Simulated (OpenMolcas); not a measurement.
# BH2 (SMILES [BH2]), step by step

Wanted: a series of 9 runs (ROHF/3-21G, CASSCF(5,6)/3-21G, CASPT2(5,6)/3-21G, CASPT2[IPEA 0](5,6)/3-21G, SC-NEVPT2(5,6)/3-21G, PC-NEVPT2(5,6)/3-21G, MC-PDFT[tPBE](5,6)/3-21G, MRCI(5,6)/3-21G, and more) of BH2. 

The calculation is run with OpenMolcas 26.06.

## 1. The structure to begin with

BH2 has 3 atoms, charge 0, and is taken as a doublet. As SMILES, `[BH2]`. The B1–H3 distance was set to 2.029 Å, away from the relaxed value. At this shape a bond of the SMILES string is far longer than usual.

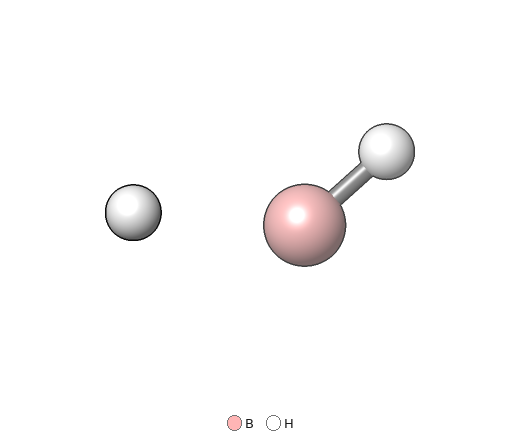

Viewed from a chosen angle; boron pink, hydrogen white.

## 2. A single-point energy at ROHF/3-21G (run 1)

step1.input

```
* BH2 Hartree-Fock
&GATEWAY
BasLib
$CurrDir
Coord
3
bohr
B      1.63863632     0.61118845     0.97765359
H      1.67110182     2.78730257     1.22773995
H     -1.02585672    -1.54785577    -0.73629399
Basis
3-21G
Group
NoSym
&SEWARD
&SCF
UHF
Spin
2
PrOrbitals
1 1
&RASSCF
FileOrb
$Project.UnaOrb
Spin
2
Nactel
1 0 0
Inactive
3
Ras2
1
OutOrbitals
Canonical
OrbListing
Nothing
```

The basis set 3-21G is read from a file made from the Basis Set Exchange's data (not shown).

Command:

```
$ export MOLCAS_MEM=1860
$ pymolcas step1.input > step1.log
```

Output:

```text
--- Start Module: gateway ---
[...]
--- Stop Module: gateway /rc=_RC_ALL_IS_WELL_ ---
[...]
      Basis functions           13
[...]
--- Start Module: scf ---
[...]
       Convergence after  28 Iterations
[...]
::    Total SCF energy                                -25.4947913979
[...]
      Total spin, S                                     0.6755305279
[...]
--- Stop Module: scf /rc=_RC_ALL_IS_WELL_ ---
--- Start Module: rasscf ---
[...]
      Number of active orbitals                  1
[...]
      Spin quantum number                      0.5
[...]
      Active orbitals                            1
[...]
      Number of CSFs                             1
[...]
      Number of root(s) required                 1
[...]
      Convergence after 13 iterations
[...]
      printout of CI-coefficients larger than  0.05 for root  1
      energy=     -25.491097
      conf/sym  1     Coeff  Weight
             1  u   1.00000 1.00000
      Natural orbitals and occupation numbers for root  1
      sym 1:   1.000000
      ************************************************************************************************************************
      *                                                    Final results                                                     *
[...]
::    RASSCF root number  1 Total energy:    -25.49109659
[...]
      Total electronic charge=    7.000000
      Total            charge=   -0.000000
[...]
      Dipole Moment (debye):
      Origin of the operator (angstrom)=    0.7594    0.3241    0.4574
                   X=  6.0875E-01               Y=  1.0742E+00               Z=  4.5352E-01           Total=  1.3154E+00
      Quadrupole Moment (debye*angstrom):
[...]
--- Stop Module: rasscf /rc=_RC_ALL_IS_WELL_ ---
[...]
```

It took 2.8 s on 1 thread of Arm Neoverse V1, shared host; peak memory 0.37 GiB.

## 3. A single-point energy at CASSCF(5,6)/3-21G (run 2)

step2.input

```
>>> EXPORT MOLCAS_PRINT=2

&GATEWAY
 BASLIB
 $CurrDir
 COORD
 3
 bohr
 B      1.63863632     0.61118845     0.97765359
 H      1.67110182     2.78730257     1.22773995
 H     -1.02585672    -1.54785577    -0.73629399
 BASIS
 3-21G
 GROUP
 NoSym

&SEWARD

&RASSCF
 FILEORB
 $CurrDir/step1.RasOrb
 SPIN
 2
 NACTEL
 5 0 0
 INACTIVE
 1
 RAS2
 6
 ORBLISTING
 Nothing
```

The basis set 3-21G is read from a file made from the Basis Set Exchange's data (not shown).

Command:

```
$ export MOLCAS_MEM=1860
$ pymolcas step2.input > step2.log
```

Output:

```text
--- Start Module: gateway ---
[...]
--- Stop Module: gateway /rc=_RC_ALL_IS_WELL_ ---
--- Start Module: seward ---
[...]
      Basis functions           13
--- Stop Module: seward /rc=_RC_ALL_IS_WELL_ ---
--- Start Module: rasscf ---
[...]
      Number of active orbitals                  6
[...]
      Spin quantum number                      0.5
[...]
      Active orbitals                            6
[...]
      Number of CSFs                           210
[...]
      Number of root(s) required                 1
[...]
      Convergence after 12 iterations
[...]
      printout of CI-coefficients larger than  0.05 for root  1
      energy=     -25.553894
      conf/sym  111111     Coeff  Weight
             1  22u000  -0.95051 0.90346
             8  2ud0u0   0.05184 0.00269
            14  2020u0   0.11902 0.01417
            31  2u0200   0.05928 0.00351
            34  2u0020  -0.11156 0.01245
            52  20u020  -0.20274 0.04110
[...]
      Natural orbitals and occupation numbers for root  1
      sym 1:   1.974128   1.857174   0.995796   0.023333   0.132942   0.016626
      ************************************************************************************************************************
      *                                                    Final results                                                     *
[...]
::    RASSCF root number  1 Total energy:    -25.55389363
[...]
      Total electronic charge=    7.000000
      Total            charge=   -0.000000
[...]
      Dipole Moment (debye):
      Origin of the operator (angstrom)=    0.7594    0.3241    0.4574
                   X=  2.7181E-01               Y=  8.4028E-01               Z=  2.4095E-01           Total=  9.1543E-01
      Quadrupole Moment (debye*angstrom):
[...]
--- Stop Module: rasscf /rc=_RC_ALL_IS_WELL_ ---
[...]
```

Run time: 2 s. Hardware: 1 thread of Arm Neoverse V1, shared host; peak memory 0.37 GiB.

Runs 3 to 6 aren't shown in full; the table further down has their settings and results.

## 4. The energy at MC-PDFT[tPBE](5,6)/3-21G (run 7)

step7.input

```
* BH2 MC-PDFT
&gateway
baslib = $CurrDir
coord
3
bohr
B      1.63863632     0.61118845     0.97765359
H      1.67110182     2.78730257     1.22773995
H     -1.02585672    -1.54785577    -0.73629399
basis = 3-21G
group = NoSym
&seward
&rasscf
fileorb = $CurrDir/step2.RasOrb
spin = 2
nactel = 5 0 0
inactive = 1
ras2 = 6
orblisting = Nothing
&mcpdft
ksdft = T:PBE
```

The basis set 3-21G is read from a file made from the Basis Set Exchange's data (not shown).

Command:

```
$ export MOLCAS_MEM=1860
$ pymolcas step7.input > step7.log
```

Output:

```text
--- Start Module: gateway ---
[...]
--- Stop Module: gateway /rc=_RC_ALL_IS_WELL_ ---
[...]
      Basis functions           13
[...]
--- Start Module: rasscf ---
[...]
      Number of active orbitals                  6
[...]
      Spin quantum number                      0.5
[...]
      Active orbitals                            6
[...]
      Number of CSFs                           210
[...]
      Number of root(s) required                 1
[...]
      Convergence after  5 iterations
[...]
      printout of CI-coefficients larger than  0.05 for root  1
      energy=     -25.553894
      conf/sym  111111     Coeff  Weight
             1  22u000  -0.95051 0.90346
             8  2ud0u0   0.05184 0.00269
            14  2020u0   0.11902 0.01417
            31  2u0200   0.05928 0.00351
            34  2u0020  -0.11155 0.01244
            52  20u020  -0.20274 0.04110
[...]
      Natural orbitals and occupation numbers for root  1
      sym 1:   1.974128   1.857176   0.995797   0.023332   0.132940   0.016627
      ************************************************************************************************************************
      *                                                    Final results                                                     *
[...]
::    RASSCF root number  1 Total energy:    -25.55389363
[...]
      Total electronic charge=    7.000000
      Total            charge=   -0.000000
[...]
      Dipole Moment (debye):
      Origin of the operator (angstrom)=    0.7594    0.3241    0.4574
                   X=  2.7180E-01               Y=  8.4027E-01               Z=  2.4094E-01           Total=  9.1541E-01
      Quadrupole Moment (debye*angstrom):
[...]
--- Stop Module: rasscf /rc=_RC_ALL_IS_WELL_ ---
--- Start Module: mcpdft ---
[...]
 ###    WARNING: Deprecation warning: KSDF should be replaced                ###
 ###    with FUNC keyword                                                    ###
 ###############################################################################
[...]
::    MCPDFT root number  1 Total energy:    -25.63116810
--- Stop Module: mcpdft /rc=_RC_ALL_IS_WELL_ ---
[...]
```

Wall time 2.1 s (1 thread of Arm Neoverse V1, shared host); peak memory 0.37 GiB.

Run 8 isn't shown in full; the table further down has it.

## 5. A single-point energy at MRACPF(5,6)/3-21G (run 9)

step9.input

```
&GATEWAY
  BasLib
  $CurrDir
  Coord
  3
  bohr
  B      1.63863632     0.61118845     0.97765359
  H      1.67110182     2.78730257     1.22773995
  H     -1.02585672    -1.54785577    -0.73629399
  Basis
  3-21G
  Group
  NoSym

&SEWARD

&RASSCF
  FileOrb
  $CurrDir/step2.RasOrb
  Spin
  2
  Nactel
  5 0 0
  Inactive
  1
  Ras2
  6
  OrbListing
  Nothing

&MOTRA
  LumOrb
  Frozen
  1

&GUGA
  Electrons
  5
  Spin
  2
  Inactive
  0
  Active
  6
  CIAll
  1

&MRCI
  ACPF
```

The basis set 3-21G is read from a file made from the Basis Set Exchange's data (not shown).

Command:

```
$ export MOLCAS_MEM=1860
$ pymolcas step9.input > step9.log
```

Output:

```text
--- Start Module: gateway ---
[...]
--- Stop Module: gateway /rc=_RC_ALL_IS_WELL_ ---
[...]
      Basis functions           13
[...]
      Number of active orbitals                  6
[...]
      Spin quantum number                      0.5
[...]
      Active orbitals                            6
[...]
      Number of CSFs                           210
[...]
      Number of root(s) required                 1
[...]
      Convergence after  5 iterations
[...]
      printout of CI-coefficients larger than  0.05 for root  1
      energy=     -25.553894
      conf/sym  111111     Coeff  Weight
             1  22u000  -0.95051 0.90346
             8  2ud0u0   0.05184 0.00269
            14  2020u0   0.11902 0.01417
            31  2u0200   0.05928 0.00351
            34  2u0020  -0.11155 0.01244
            52  20u020  -0.20274 0.04110
[...]
      Natural orbitals and occupation numbers for root  1
      sym 1:   1.974128   1.857176   0.995797   0.023332   0.132940   0.016627
      ************************************************************************************************************************
      *                                                    Final results                                                     *
[...]
::    RASSCF root number  1 Total energy:    -25.55389363
[...]
      Dipole Moment (debye):
      Origin of the operator (angstrom)=    0.7594    0.3241    0.4574
                   X=  2.7180E-01               Y=  8.4027E-01               Z=  2.4094E-01           Total=  9.1541E-01
      Quadrupole Moment (debye*angstrom):
[...]
      *** WARNING: Default frozen orbitals is overwritten by user input.
      *** Default values:   1
[...]
--- Start Module: guga ---
[...]
--- Stop Module: guga /rc=_RC_ALL_IS_WELL_ ---
--- Start Module: mrci ---
[...]
       USE THE DEFAULT ACPF G-VALUE GFAC=  0.40000000000000002
[...]
    MR ACPF CALCULATION.
[...]
            REFERENCE CI ENERGY:   -25.55389363
[...]
        ACPF CORRELATION ENERGY:    -0.01552311
                    ACPF ENERGY:   -25.56941674
[...]
      Total electronic charge=    7.000000
      Total            charge=    0.000000
[...]
  ACPF State   1     Total energy:    -25.56941674
[...]
--- Stop Module: mrci /rc=_RC_ALL_IS_WELL_ ---
[...]
```

It took 2.1 s on 1 thread of Arm Neoverse V1, shared host; peak memory 0.37 GiB.

## 6. Overview of the runs

```tsv
run	level	active rule	inactive	energy (Eh)	dipole moment (D) of the reference	wall time
1	ROHF/3-21G	–	–	-25.491097	1.32	2.8 s
2	CASSCF(5,6)/3-21G	full valence	1	-25.553894	0.92	2 s
3	CASPT2(5,6)/3-21G	full valence	1	-25.565947	0.92	1.9 s
4	CASPT2[IPEA 0](5,6)/3-21G	full valence	1	-25.566503	0.92	1.9 s
5	SC-NEVPT2(5,6)/3-21G	full valence	1	-25.564545	0.92	2 s
6	PC-NEVPT2(5,6)/3-21G	full valence	1	-25.564819	0.92	2 s
7	MC-PDFT[tPBE](5,6)/3-21G	full valence	1	-25.631168	0.92	2.1 s
8	MRCI(5,6)/3-21G	full valence	1	-25.569327	0.92	2.2 s
9	MRACPF(5,6)/3-21G	full valence	1	-25.569417	0.92	2.1 s
```

## 7. Summary of results

| quantity | value |
| --- | --- |
| run 9, MRACPF(5,6)/3-21G: total energy | -25.56942 Eh |
| run 9, MRACPF(5,6)/3-21G: dipole moment (CASSCF density) | 0.92 D |

Below the ROHF energy at the same shape and in the same basis (3-21G): CASSCF(5,6) -62.8 mEh; CASPT2(5,6) -74.9 mEh; CASPT2[IPEA 0](5,6) -75.4 mEh; SC-NEVPT2(5,6) -73.4 mEh; PC-NEVPT2(5,6) -73.7 mEh; MRCI(5,6) -78.2 mEh. Active-space methods hold only the correlation inside their space unless a perturbation or CI step follows. All runs together took 19 s, the longest 2.8 s.
